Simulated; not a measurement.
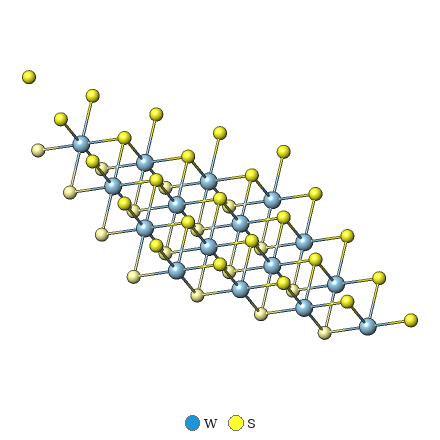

The system is Cu on a two-dimensional sheet of WS₂ of the 1T type (12 atoms of substrate and one adsorbate in a 2 × 2 cell); the picture shows it without the atoms that are moved over the map. Cu is moved over the surface cell at a fixed height above a rigid substrate; the origin of the map has the adsorbate above S5; the height is held at 3.10 Å. Places are given modulo a cell vector. The map is drawn in real space over the plane of the surface. The grid has 6 × 6 points; 10 points were computed and 26 follow by symmetry. Places are given in fractions of the 1 × 1 surface cell. Energies are in meV, from the lowest grid point. At a fixed height the lowest place need not be the adsorption site. These are results of DFT PBE+D3(BJ), scalar-relativistic, plane waves, PAW, not measurements. Settings: cutoff 420 eV, k-mesh 6×6×1, gaussian smearing 0.1 eV, spin-polarised.

Range: position of Cu13 along the first surface vector from 0.000 to 0.833; position of Cu13 along the second surface vector from 0.000 to 0.833.

### Predict the map.

The lowest grid point is at the top site over a surface S atom, (0/6, 0/6) of the cell vectors. The highest grid point, a threefold hollow over a second-layer W atom, (4/6, 2/6) of the cell vectors, lies 59.1 meV above the lowest. On the interpolated surface the easiest way out of the lowest well to its copy in the next cell or period passes a barrier of about 37 meV. At the lowest point the adsorbate has 1 S at 3.10 Å as nearest neighbours, at the highest 3 S at 3.60 Å.

```tsv
second ↓, first →	0/6	1/6	2/6	3/6	4/6	5/6
5/6	10.6	23.0	35.8	35.8	23.0	10.6
4/6	32.1	35.8	37.6	35.8	32.1	30.3
3/6	43.1	35.8	35.8	43.1	50.2	50.2
2/6	32.1	23.0	32.1	50.2	59.1	50.2
1/6	10.6	10.6	30.3	50.2	50.2	30.3
0/6	0.0	10.6	32.1	43.1	32.1	10.6
```

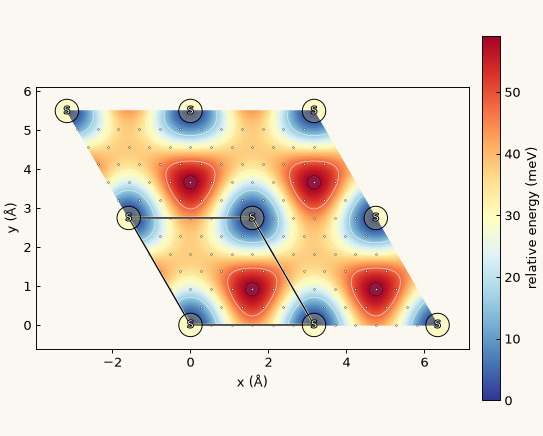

Drawn: a smooth colour map with a few white contour lines, dots at the grid points, labelled circles for the atoms of the top layer and small ones for the second layer, the outline of one cell of the 2 × 2 shown. Between grid points the surface is interpolated.

Each point was launched as `dft run input.yaml --threads 2 --pin off --max-ram 6144MiB --backend cpu --events-out ev --progress --plain --runs-dir out`. The whole map (10 points run) took 22 min on 2 threads of Intel(R) Xeon(R) Platinum 8259CL CPU @ 2.50GHz (Skylake/Cascade Lake) (shared host).

PAW datasets: the set soft_1.
